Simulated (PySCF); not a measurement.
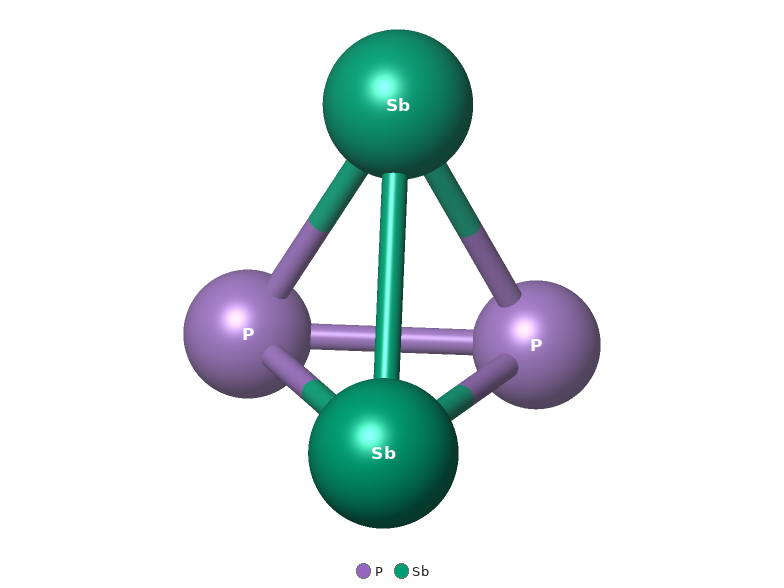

Computed geometry: PBE0-D3(BJ)/def2-SVP optimisation. No frequency run is at hand to confirm it as a minimum. Properties computed with ωB97X-D/def2-SVPD, gas phase, core potentials on Sb (PySCF 2.14.0). Excitations: vertical, linear response.

> Estimate the mean static polarisability.

131.3 bohr³.

> What is the brightest of the 10 lowest singlets?

4.43 eV.

> Give the dipole moment at this level.

1.68 D.

> Give the HOMO–LUMO gap at this level.

8.14 eV.

Time and hardware: the TDDFT wB97X-D/def2-SVPD run behind this (4 atoms in its input) needed 41 s on one thread of Arm Neoverse V1, with a peak memory of 0.56 GiB. The host was shared with other jobs, which can slow a run.
